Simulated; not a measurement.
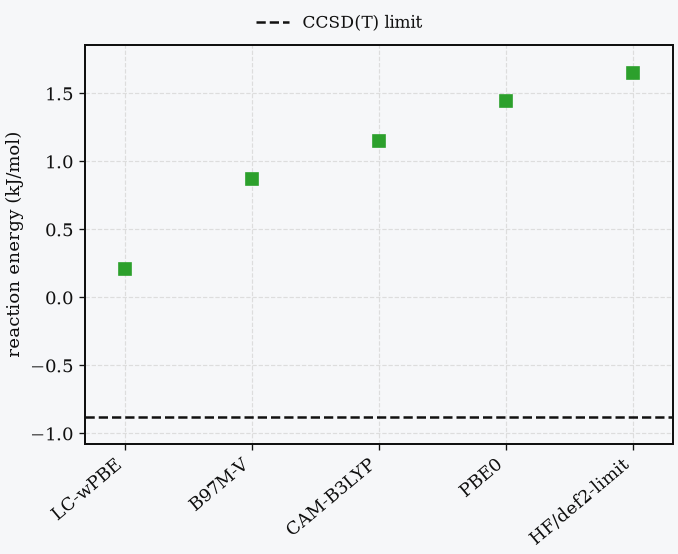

Electronic reaction energy of GeNH₂Br ([NH2][Ge][Br]) [singlet] + C₃H₉ClGe ([CH3][Ge]([CH3])([CH3])[Cl]) → GeNH₂Cl ([NH2][Ge][Cl]) [singlet] + C₃H₉BrGe ([CH3][Ge]([CH3])([CH3])[Br]) (SMILES in brackets) at several levels (functionals in def2-TZVPP unless a basis is named), isolated molecules at PBE0-D4 triple-zeta geometries, minima by their frequencies, no zero-point or thermal terms. The line is frozen-core CCSD(T) at the basis limit (MP2 extrapolated from triple and quadruple zeta, plus CCSD(T) less MP2 in a smaller set). No dispersion term is added to LC-wPBE, CAM-B3LYP and PBE0.

> What range do the values span, the line included?

From −0.9 kJ/mol (CCSD(T) limit) to 1.7 kJ/mol (HF/def2-limit).

> Which level comes closest to the line (CCSD(T) limit), and which misses most?

Closest LC-wPBE (0.2 kJ/mol), against −0.9 kJ/mol; farthest HF/def2-limit (1.7 kJ/mol).

Note: no scalar relativity up to krypton; outer-core shells are correlated without core-valence functions, which makes the correlated values less sure.
